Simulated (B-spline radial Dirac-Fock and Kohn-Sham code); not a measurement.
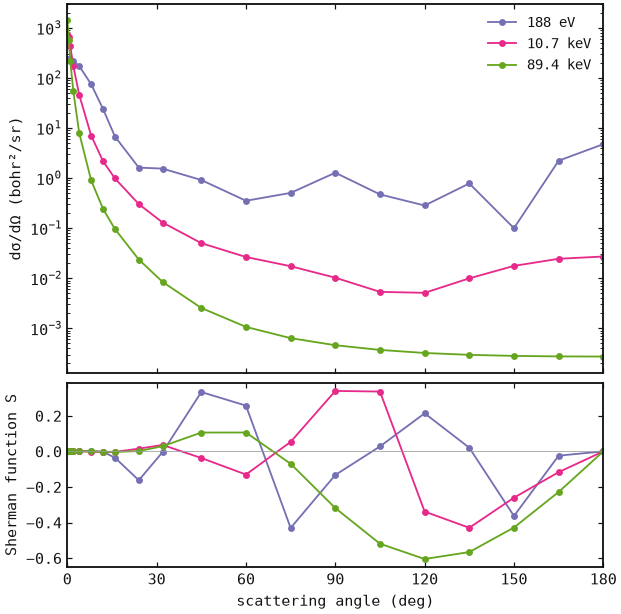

Differential cross section for elastic electron scattering and the Sherman function against angle at 188 eV, 10.7 keV and 89.4 keV, computed at the marked angles. System: the lawrencium atom. Computed with a B-spline radial atomic code: Dirac partial waves in the static Dirac–Fock field with Furness–McCarthy exchange, no polarisation or absorption.

At 188 eV the cross section is 236 bohr²/sr at 0°, 1.3 at 90° and 4.8 at 180°, with minima near 60°, 120° and 150°; among the marked angles the Sherman function is largest in size at 75° (−0.43), though it can peak far more sharply between them at a deep minimum; the integral is 22.9 bohr². At 10.7 keV the cross section is 761 bohr²/sr at 0°, 0.010 at 90° and 0.027 at 180°, with a minimum near 120°; among the marked angles the Sherman function is largest in size at 135° (−0.43), though it can peak far more sharply between them at a deep minimum; the integral is 4.01 bohr². At 89.4 keV the cross section is 1400 bohr²/sr at 0°, 4.6 × 10⁻⁴ at 90° and 2.7 × 10⁻⁴ at 180°, without a marked minimum on this grid; among the marked angles the Sherman function is largest in size at 120° (−0.61); the integral is 1.19 bohr². The model is rough under about 200 eV.
